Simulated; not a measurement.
# Dielectric response of AlP (110) films, part 5 of 7

Wanted: ε of zincblende AlP (110) by finite fields on slabs, and the band edges against the vacuum where run.

Plane-wave DFT, PBE, built-in PAW (the session's first sound run).

So far, gap on the k-mesh (eV): step 2 (relaxing the film, 10 atoms, units 5) 0.987; step 23 (relaxation, 18 atoms, units 9) 1.12; step 24 (the relaxed film, single point, 18 atoms, units 9) 1.12; step 25 (single point, 18 atoms, units 9, field 0.05 V/Å) 1.11; step 26 (single point, 18 atoms, units 9, field -0.05 V/Å) 1.11.

## 27. Response with the atoms held, 18 atoms, units 9

This step: plane-wave DFT, PBE, built-in PAW; response to a field along the normal, atoms held.

Local field over the applied field, running mean. From the potentials at -0.05 and 0.05 V/Å; running mean over 1.93 Å, taken twice. Table of local field over applied field by z:

```
z (Å)  local field over applied field
    4                           0.999
    5                           0.990
    6                           0.936
    7                           0.744
    8                           0.424
    9                           0.169
   10                          0.0955
   11                           0.109
   12                           0.115
   13                           0.113
   14                           0.117
   15                           0.120
   16                           0.120
   17                           0.120
   18                           0.121
   19                           0.119
   20                           0.114
   21                           0.113
   22                           0.114
   23                          0.0994
   24                           0.116
   25                           0.290
   26                           0.609
   27                           0.872
   28                           0.977
   29                           0.997
```

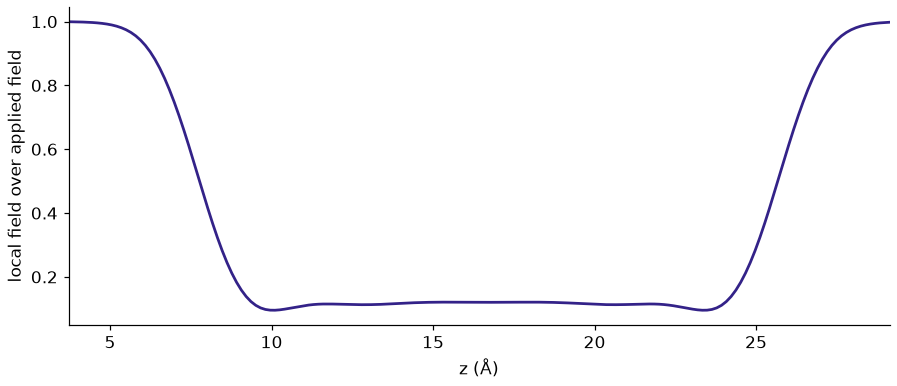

Local field over applied field, plotted against z.

The induced dipole is that of a conductor 16.29 Å thick.

## 28. Relaxing the film, 24 atoms, units 12

This step: plane-wave DFT, PBE, built-in PAW.

System of this step: AlP (110), 12 units. The cell holds 24 atoms: 12 Al and 12 P. Its edges and angles: a = 3.861 Å, b = 5.460 Å, c = 39.234 Å, α = 90.0°, β = 90.0°, γ = 90.0°. It derives from AlP (zincblende AlP). Vacuum lies along c.

The next thickness, treated alike, so that differences show the interior and the faces cancel.

input.yaml reads:

```yaml
crystal:
  lattice:
    - [3.86080303, 0.0, 0.0]
    - [0.0, 5.46, 0.0]
    - [0.0, 0.0, 39.234416639]
  atoms:
    - { symbol: Al, position: [0.5, 0.5, 0.2293904376] }
    - { symbol: P, position: [0.0, 0.75, 0.2293904376] }
    - { symbol: Al, position: [0.0, 0.0, 0.2785921762] }
    - { symbol: P, position: [0.5, 0.25, 0.2785921762] }
    - { symbol: Al, position: [0.5, 0.5, 0.3277939148] }
    - { symbol: P, position: [0.0, 0.75, 0.3277939148] }
    - { symbol: Al, position: [0.0, 0.0, 0.3769956534] }
    - { symbol: P, position: [0.5, 0.25, 0.3769956534] }
    - { symbol: Al, position: [0.5, 0.5, 0.4261973921] }
    - { symbol: P, position: [0.0, 0.75, 0.4261973921] }
    - { symbol: Al, position: [0.0, 0.0, 0.4753991307] }
    - { symbol: P, position: [0.5, 0.25, 0.4753991307] }
    - { symbol: Al, position: [0.5, 0.5, 0.5246008693] }
    - { symbol: P, position: [0.0, 0.75, 0.5246008693] }
    - { symbol: Al, position: [0.0, 0.0, 0.5738026079] }
    - { symbol: P, position: [0.5, 0.25, 0.5738026079] }
    - { symbol: Al, position: [0.5, 0.5, 0.6230043466] }
    - { symbol: P, position: [0.0, 0.75, 0.6230043466] }
    - { symbol: Al, position: [0.0, 0.0, 0.6722060852] }
    - { symbol: P, position: [0.5, 0.25, 0.6722060852] }
    - { symbol: Al, position: [0.5, 0.5, 0.7214078238] }
    - { symbol: P, position: [0.0, 0.75, 0.7214078238] }
    - { symbol: Al, position: [0.0, 0.0, 0.7706095624] }
    - { symbol: P, position: [0.5, 0.25, 0.7706095624] }
kpoints:
  mp_grid: { grid: [8, 6, 1] }
hamiltonian:
  xc: pbe
scf:
  occupations: { method: fixed }
  convergence: { dr2_threshold: 1.0e-09 }
efield:
  axis: 3
  dipole_correction: true
  ramp_position: 0.97
  ramp_width: 0.06
relax:
  f_tol: 0.003
  max_steps: 100
output:
  write_potential: true
  write_density: true
  volumetric_format: npy
```

The run is started by

```sh
dft run input.yaml --threads 8 --pin off --max-ram 16384MiB --backend cpu --events-out ev --progress --plain --runs-dir out
```

Numbers of over 12 decimals in the logs are rounded to 6 here.

Output:

```text
[...]
Crystal: 24 atoms, lattice volume = 827.061 Å³
Basis set: ecut = 420 eV, 16189 PW (Γ), exchange–correlation on 54×80×540 points (8 copies of the dense FFT grid, shifted against one another)
Bands: 72, of which v1, the nominal top of the filled ones, is band 48 counted from 1 (47 counted from 0)
Symmetry: 2 space group operations
[...]
- { symbol: Al, position: [0.5, 0.490285, 0.625142] }
    - { symbol: P, position: [0.0, 0.742648, 0.624436] }
    - { symbol: Al, position: [0.0, -0.00854468, 0.674011] }
    - { symbol: P, position: [0.5, 0.245839, 0.675415] }
    - { symbol: Al, position: [0.5, 0.486725, 0.726938] }
    - { symbol: P, position: [0.0, 0.739690, 0.724000] }
    - { symbol: Al, position: [0.0, 0.064207, 0.762935] }
    - { symbol: P, position: [0.5, 0.269274, 0.779418] }
[key lines of the parts left out:]
SCF converged after 6 iterations
Free energy (F): -15530.917812 eV
Fermi energy:    0.710190 eV
Dipole field:    D = -0.000001 V/Å  (p = -0.000006 e·Å, saw-weighted, corrected)
Work function:   Φ+ = 5.6364 eV   Φ− = 5.6364 eV
```

Wall time 2 min (8 threads of Arm Neoverse V1, shared host); peak memory 2.7 GiB.

The relaxation took 7 steps and lowered the energy by 1.4 eV; the largest force on the free atoms ends at 0.0010 eV/Å.

The gap is 1.18 eV, with the valence edge 5.64 eV and the conduction edge 4.46 eV under the upper vacuum level.

## 29. The relaxed film, single point, 24 atoms, units 12

The next thickness, treated alike, so that differences show the interior and the faces cancel.

input.yaml reads:

```yaml
crystal:
  lattice:
    - [3.86080303, 0.0, 0.0]
    - [0.0, 5.46, 0.0]
    - [0.0, 0.0, 39.234416639]
  atoms:
    - { symbol: Al, position: [0.5, 0.5642067518, 0.2370649879] }
    - { symbol: P, position: [0.0, 0.7692742901, 0.2205823787] }
    - { symbol: Al, position: [0.0, -0.0132752524, 0.2730620337] }
    - { symbol: P, position: [0.5, 0.2396897488, 0.276000405] }
    - { symbol: Al, position: [0.5, 0.4914553233, 0.3259887279] }
    - { symbol: P, position: [0.0, 0.7458393886, 0.3245851325] }
    - { symbol: Al, position: [0.0, -0.0097151006, 0.374857616] }
    - { symbol: P, position: [0.5, 0.2426484916, 0.3755637022] }
    - { symbol: Al, position: [0.5, 0.491550258, 0.4253264171] }
    - { symbol: P, position: [0.0, 0.7436409643, 0.4249792084] }
    - { symbol: Al, position: [0.0, -0.0087159809, 0.4749249458] }
    - { symbol: P, position: [0.5, 0.2434011506, 0.475164556] }
    - { symbol: Al, position: [0.5, 0.4912840182, 0.5250750526] }
    - { symbol: P, position: [0.0, 0.7434011511, 0.5248354468] }
    - { symbol: Al, position: [0.0, -0.0084497463, 0.5746735816] }
    - { symbol: P, position: [0.5, 0.2436409627, 0.575020794] }
    - { symbol: Al, position: [0.5, 0.4902848936, 0.6251423831] }
    - { symbol: P, position: [0.0, 0.7426484892, 0.6244362986] }
    - { symbol: Al, position: [0.0, -0.0085446842, 0.6740112717] }
    - { symbol: P, position: [0.5, 0.245839384, 0.6754148673] }
    - { symbol: Al, position: [0.5, 0.4867247391, 0.726937966] }
    - { symbol: P, position: [0.0, 0.7396897403, 0.7239995944] }
    - { symbol: Al, position: [0.0, 0.0642067404, 0.7629350115] }
    - { symbol: P, position: [0.5, 0.2692742788, 0.7794176209] }
kpoints:
  mp_grid: { grid: [8, 6, 1] }
hamiltonian:
  xc: pbe
scf:
  occupations: { method: fixed }
  convergence: { dr2_threshold: 1.0e-09 }
efield:
  axis: 3
  dipole_correction: true
  ramp_position: 0.97
  ramp_width: 0.06
output:
  eigenvalues: true
  write_potential: true
  write_density: true
  volumetric_format: npy
```

Output:

```text
[...]
Crystal: 24 atoms, lattice volume = 827.061 Å³
Basis set: ecut = 420 eV, 16189 PW (Γ)
Bands: 72, of which v1, the nominal top of the filled ones, is band 48 counted from 1 (47 counted from 0)
Symmetry: 2 space group operations
k-points: 20 of 48 (time reversal used)
[...]
k-point 0: bands = [... 44 lower, 0.5977, 0.6164, 0.6793, 0.7102, 2.3541, 2.5883, 2.8897, 3.1928, ... 20 higher]
  k-point 1: bands = [... 44 lower, 0.4900, 0.4921, 0.4953, 0.5078, 2.5143, 2.7404, 3.0446, 3.3598, ... 20 higher]
  k-point 2: bands = [... 44 lower, 0.1120, 0.1191, 0.3407, 0.3547, 2.9291, 3.1118, 3.4144, 3.6312, ... 20 higher]
  k-point 19: bands = [... 44 lower, -0.1093, -0.1093, 0.2959, 0.2959, 2.9155, 2.9155, 3.7088, 3.7088, ... 20 higher]
[key lines of the parts left out:]
SCF converged after 10 iterations
Free energy (F): -15530.917881 eV
Fermi energy:    0.710199 eV
Dipole field:    D = 0.000008 V/Å  (p = 0.000036 e·Å, saw-weighted, corrected)
Work function:   Φ+ = 5.6362 eV   Φ− = 5.6365 eV
```

Run time: 31 s. Hardware: 8 threads; peak memory 3 GiB; 4 min of CPU time.

The gap is 1.18 eV, with the valence edge 5.64 eV and the conduction edge 4.46 eV under the upper vacuum level.

## 30. Atoms held, 24 atoms, units 12, field 0.05 V/Å

Changes to input.yaml since step 29:

```diff
@@ -36,3 +36,3 @@
   occupations: { method: fixed }
-  convergence: { dr2_threshold: 1.0e-09 }
+  convergence: { dr2_threshold: 1.0e-10 }
 efield:
@@ -42,4 +42,4 @@
   ramp_width: 0.06
+  amplitude: 0.05
 output:
-  eigenvalues: true
   write_potential: true
```

Output:

```text
[...]
Crystal: 24 atoms, lattice volume = 827.061 Å³
Basis set: ecut = 420 eV, 16189 PW (Γ)
Bands: 72, of which v1, the nominal top of the filled ones, is band 48 counted from 1 (47 counted from 0)
Symmetry: 2 space group operations
k-points: 20 of 48 (time reversal used)
[...]
k-point 0: bands = [... 44 lower, 0.5939, 0.6249, 0.6692, 0.7299, 2.3486, 2.5903, 2.8906, 3.1852, ... 20 higher]
  k-point 1: bands = [... 44 lower, 0.4735, 0.4739, 0.5295, 0.5314, 2.5084, 2.7429, 3.0454, 3.3517, ... 20 higher]
  k-point 2: bands = [... 44 lower, 0.1235, 0.1555, 0.2975, 0.3988, 2.9203, 3.1173, 3.4150, 3.5899, ... 20 higher]
  k-point 19: bands = [... 44 lower, -0.1326, -0.0780, 0.2404, 0.3518, 2.8596, 2.9707, 3.6970, 3.7182, ... 20 higher]
[key lines of the parts left out:]
SCF converged after 14 iterations
Free energy (F): -15530.921003 eV
Fermi energy:    0.729886 eV
Dipole field:    D = 0.027325 V/Å  (p = 0.124891 e·Å, saw-weighted, corrected)
```

Wall time 35 s (8 threads); peak memory 3 GiB.

The dipole is 0.125 e·Å, and the gap on the mesh 1.104 eV.

## 31. Single point, 24 atoms, units 12, field -0.05 V/Å

Changes to input.yaml since step 30:

```diff
@@ -42,3 +42,3 @@
   ramp_width: 0.06
-  amplitude: 0.05
+  amplitude: -0.05
 output:
```

Output:

```text
[...]
Crystal: 24 atoms, lattice volume = 827.061 Å³
Basis set: ecut = 420 eV, 16189 PW (Γ)
Bands: 72, of which v1, the nominal top of the filled ones, is band 48 counted from 1 (47 counted from 0)
Symmetry: 2 space group operations
k-points: 20 of 48 (time reversal used)
[...]
k-point 0: bands = [... 44 lower, 0.5939, 0.6249, 0.6692, 0.7299, 2.3486, 2.5903, 2.8906, 3.1852, ... 20 higher]
  k-point 1: bands = [... 44 lower, 0.4735, 0.4739, 0.5295, 0.5314, 2.5084, 2.7429, 3.0454, 3.3517, ... 20 higher]
  k-point 2: bands = [... 44 lower, 0.1235, 0.1555, 0.2975, 0.3988, 2.9203, 3.1173, 3.4150, 3.5899, ... 20 higher]
  k-point 19: bands = [... 44 lower, -0.1326, -0.0780, 0.2403, 0.3518, 2.8596, 2.9707, 3.6970, 3.7182, ... 20 higher]
[key lines of the parts left out:]
SCF converged after 14 iterations
Free energy (F): -15530.921003 eV
Fermi energy:    0.729886 eV
Dipole field:    D = -0.027324 V/Å  (p = -0.124886 e·Å, saw-weighted, corrected)
```

Elapsed: 35 s, on 8 threads; peak memory 3 GiB; 4.6 min of CPU time.

The dipole is -0.125 e·Å, and the gap on the mesh 1.104 eV.

## 32. Response with the atoms held, 24 atoms, units 12

This step: plane-wave DFT, PBE, built-in PAW; response to a field along the normal, atoms held.

Local field over the applied field, running mean. From the potentials at -0.05 and 0.05 V/Å; running mean over 1.93 Å, taken twice. Table of local field over applied field by z:

```
z (Å)  local field over applied field
    4                           0.999
    6                           0.931
    8                           0.410
   10                          0.0955
   12                           0.114
   14                           0.117
   16                           0.121
   18                           0.122
   20                           0.122
   22                           0.122
   24                           0.121
   26                           0.114
   28                           0.113
   30                           0.132
   32                           0.663
   34                           0.983
```

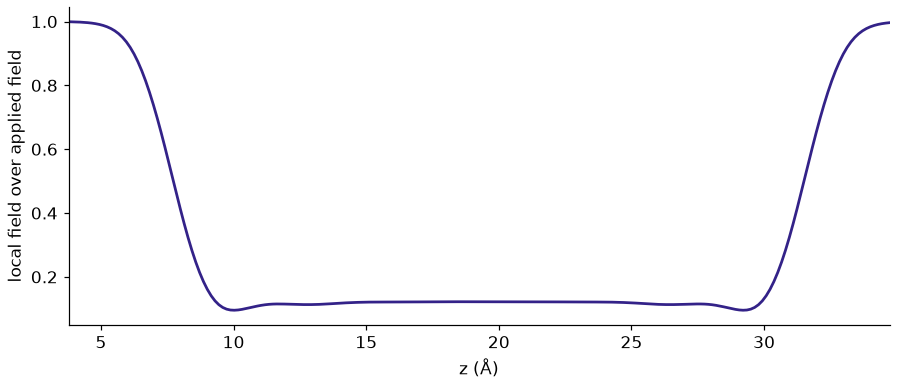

Local field over applied field, plotted against z.

The induced dipole is that of a conductor 21.44 Å thick.

## 33. Field on, atoms free, 24 atoms, units 12, field 0.05 V/Å

This step: plane-wave DFT, PBE, built-in PAW.

The same pair of relaxations in the field for this thickness.

Changes to input.yaml since step 31:

```diff
@@ -42,3 +42,6 @@
   ramp_width: 0.06
-  amplitude: -0.05
+  amplitude: 0.05
+relax:
+  f_tol: 0.0006
+  max_steps: 70
 output:
```

Output:

```text
[...]
Crystal: 24 atoms, lattice volume = 827.061 Å³
Basis set: ecut = 420 eV, 16189 PW (Γ), exchange–correlation on 54×80×540 points (8 copies of the dense FFT grid, shifted against one another)
Bands: 72, of which v1, the nominal top of the filled ones, is band 48 counted from 1 (47 counted from 0)
Symmetry: 2 space group operations
k-points: 20 of 48 (time reversal used)
[...]
- { symbol: Al, position: [0.5, 0.490229, 0.625153] }
    - { symbol: P, position: [0.0, 0.742592, 0.624425] }
    - { symbol: Al, position: [0.0, -0.00860823, 0.674027] }
    - { symbol: P, position: [0.5, 0.245769, 0.675395] }
    - { symbol: Al, position: [0.5, 0.486623, 0.726947] }
    - { symbol: P, position: [0.0, 0.739638, 0.723995] }
    - { symbol: Al, position: [0.0, 0.064134, 0.762970] }
    - { symbol: P, position: [0.5, 0.269292, 0.779406] }
[key lines of the parts left out:]
SCF converged after 7 iterations
Free energy (F): -15530.921021 eV
Fermi energy:    0.723576 eV
Dipole field:    D = 0.028086 V/Å  (p = 0.128370 e·Å, saw-weighted, corrected)
```

It took 64 s on 8 threads; peak memory 2.6 GiB; 8.4 min of CPU time.

The relaxation took 3 steps and lowered the energy by 8.8e-5 eV; the largest force on the free atoms ends at 2.8e-4 eV/Å.

The dipole is 0.128 e·Å, and the gap on the mesh 1.121 eV.

## 34. Relaxing in the field, 24 atoms, units 12, field -0.05 V/Å

The opposite sign, again from the field-free geometry; the difference of the two cancels what relaxes without a field.

Changes to input.yaml since step 33:

```diff
@@ -42,3 +42,3 @@
   ramp_width: 0.06
-  amplitude: 0.05
+  amplitude: -0.05
 relax:
```

Output:

```text
[...]
Crystal: 24 atoms, lattice volume = 827.061 Å³
Basis set: ecut = 420 eV, 16189 PW (Γ), exchange–correlation on 54×80×540 points (8 copies of the dense FFT grid, shifted against one another)
Bands: 72, of which v1, the nominal top of the filled ones, is band 48 counted from 1 (47 counted from 0)
Symmetry: 2 space group operations
k-points: 20 of 48 (time reversal used)
[...]
- { symbol: Al, position: [0.5, 0.490339, 0.625134] }
    - { symbol: P, position: [0.0, 0.742701, 0.624450] }
    - { symbol: Al, position: [0.0, -0.00848466, 0.673997] }
    - { symbol: P, position: [0.5, 0.245905, 0.675437] }
    - { symbol: Al, position: [0.5, 0.486831, 0.726931] }
    - { symbol: P, position: [0.0, 0.739754, 0.724009] }
    - { symbol: Al, position: [0.0, 0.064334, 0.762909] }
    - { symbol: P, position: [0.5, 0.269309, 0.779435] }
[key lines of the parts left out:]
SCF converged after 7 iterations
Free energy (F): -15530.921021 eV
Fermi energy:    0.723576 eV
Dipole field:    D = -0.028085 V/Å  (p = -0.128366 e·Å, saw-weighted, corrected)
```

Elapsed: 65 s, on 8 threads; peak memory 2.6 GiB; 8.6 min of CPU time.

The relaxation took 3 steps and lowered the energy by 8.8e-5 eV; the largest force on the free atoms ends at 2.8e-4 eV/Å.

The dipole is -0.128 e·Å, and the gap on the mesh 1.121 eV.

## 35. Response with the atoms relaxed, 24 atoms, units 12

This step: plane-wave DFT, PBE, built-in PAW; response to a field along the normal, atoms relaxed.

Local field over the applied field, running mean. From the potentials at -0.05 and 0.05 V/Å; running mean over 1.93 Å, taken twice. Local field over applied field against z:

```
z (Å)  local field over applied field
    4                           0.999
    6                           0.927
    8                           0.425
   10                          0.0268
   12                           0.113
   14                          0.0873
   16                          0.0979
   18                          0.0928
   20                          0.0968
   22                          0.0936
   24                          0.0952
   26                          0.0946
   28                           0.101
   30                          0.0739
   32                           0.671
   34                           0.983
```

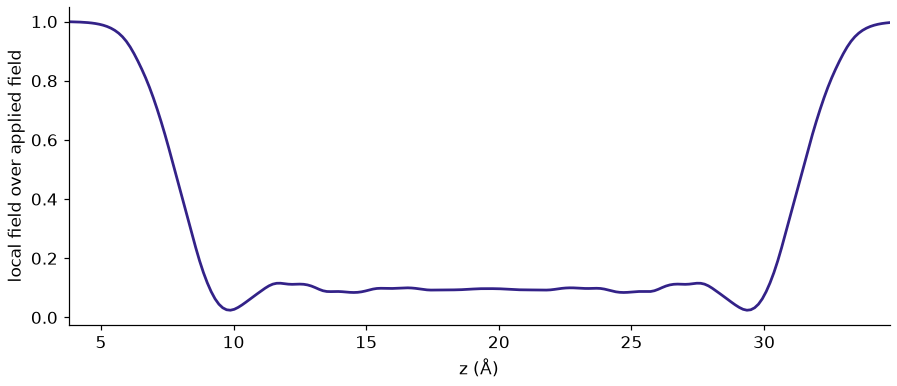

Local field over applied field against z.

The induced dipole is that of a conductor 22.04 Å thick.

[end of part 5 of 7]

[Logs are printed without paths, hosts, clocks, repeated set-up lines and the standing remarks that a program may print on its own settings, such as how far it seeks lower states.]

[Hosts, paths, dates, database ids (printed as entryN), source tags and the programs' standing remarks are cut or masked in the printed files.]

[Maps of the electrostatic potential energy from the program leave out the sawtooth potential of an applied field or a dipole correction, so their vacuum need not be flat; planar profiles and work functions include it.]
